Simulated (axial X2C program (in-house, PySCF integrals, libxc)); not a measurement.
## DbS: relativistic diatomic calculation

System: DbS, single determinant with Ω = 3/2.
Method: BLYP, two-component X2C with atomic mean-field Coulomb and Gaunt terms, Db dyall-cv3z, S dyall-av3z (cores contracted) (axial X2C program (in-house, PySCF integrals, libxc)).

## Key numbers

- outcome: converged
- bond length rₑ: 2.210 Å
- ωₑ: 494.2 cm⁻¹
- energy at the minimum: −40046.03289 hartree
- depth below the fragments: 5.67 eV
- hardware: 2 threads of Arm Neoverse V1, 24 GiB of memory available, shared host
- wall time: 11 s (CPU time 22 s)

## The input
```
{"zs": [105, 16], "q": 0, "bas": ["dyall-cv3z", "dyall-av3z"], "levels": ["PBE0", "HF", "r2SCAN0", "BLYP", "BP86"], "cc": true, "r0": 2.3, "thr": -2.0, "nmax": 140}
```

The line is the task of a batch: nuclear charges, charge, bases, the levels to run, a first guess of the distance and further settings. This report covers BLYP with spin-orbit coupling. The log is that of the reference distance 2.177 Å.

The run was one of a batch that the task file lists, launched with:
```bash
python <driver script> task.json out
```

## The program's output
```
two-component X2C + atomic mean field  BLYP
basis functions 284  fitting functions 1271  grid points 5079
iter        total energy     max residual
   1     -40046.020415780     8.55e-01
   2     -40046.029753483     1.33e-02
   3     -40046.011946265     2.38e-02
   4     -40046.026157472     1.54e-02
   5     -40046.031753445     4.35e-03
   6     -40046.032276135     1.68e-03
   7     -40046.032359484     3.12e-04
   8     -40046.032360905     5.01e-05
   9     -40046.032360986     7.44e-06
  10     -40046.032360991     4.32e-06
  11     -40046.032360991     1.72e-06
converged
one-electron -54823.52116128  Coulomb 15078.45564796  exact exchange 0.00000000  xc functional -660.03749715  nuclear repulsion 408.36826566  atomic mean-field constant -49.29761619
```

## The points of the curve

```
R (Å)    E (hartree)  dipole (D; origin at the first atom, positive when the second is positive)  highest filled (eV)  lowest empty (eV)
1.894  −40045.957047                                                                       −2.27                −3.63              −3.04
1.981  −40045.998211                                                                       −2.61                −3.76              −3.17
2.046  −40046.016889                                                                       −2.87                −3.87              −3.28
2.112  −40046.027674                                                                       −3.12                −3.98              −3.39
2.177  −40046.032361                                                                       −3.38                −4.10              −3.50
2.253  −40046.032043                                                                       −3.67                −4.22              −3.62
2.329  −40046.027184                                                                       −3.96                −4.34              −3.74
2.427  −40046.016467                                                                       −4.31                −4.49              −3.88
2.547  −40045.999412                                                                       −4.69                −4.64              −4.05
2.721  −40045.971816                                                                       −5.14                −4.81              −4.24
2.961  −40045.936087                                                                       −5.43                −4.94              −4.39
3.265  −40045.901346                                                                       −5.48                −4.86              −4.45
```

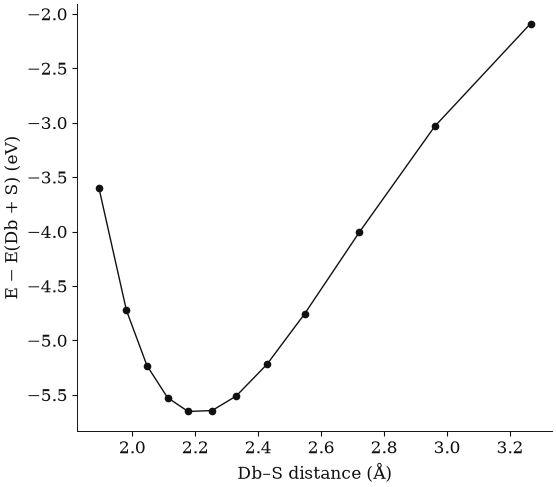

Figure 1. Energy at 12 bond lengths, for one set of occupations held fixed; the line joins the points. A polynomial of degree 6 through 9 points gives rₑ = 2.210 Å, ωₑ = 494.2 cm⁻¹, ωₑxₑ = 1.2 cm⁻¹ and Bₑ = 0.1209 cm⁻¹. The minimum lies 5.67 eV below Db + S, each computed as one determinant at the same level.

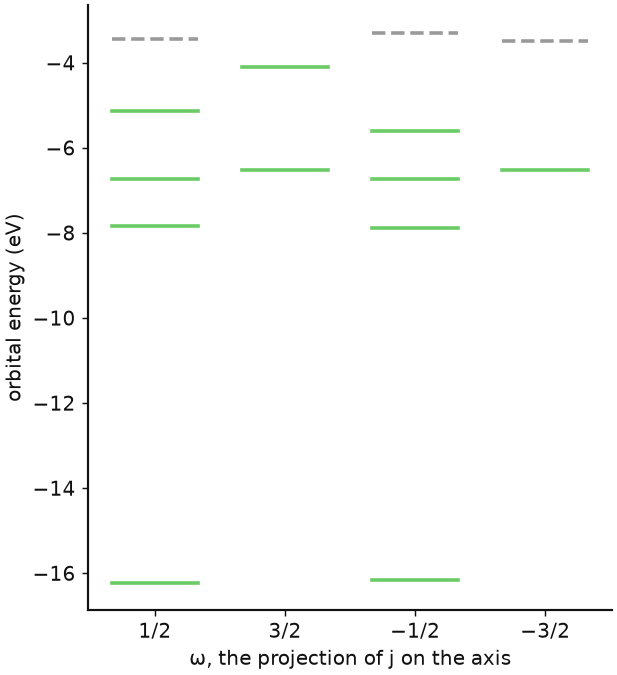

Figure 2. Orbital energies near the frontier at 2.18 Å, filled (solid) and empty (dashed). The highest filled spinor (3/2; 94 % Db d) lies at −4.10 eV, the lowest empty one (−3/2; 90 % Db d, 4 % S p) at −3.50 eV.
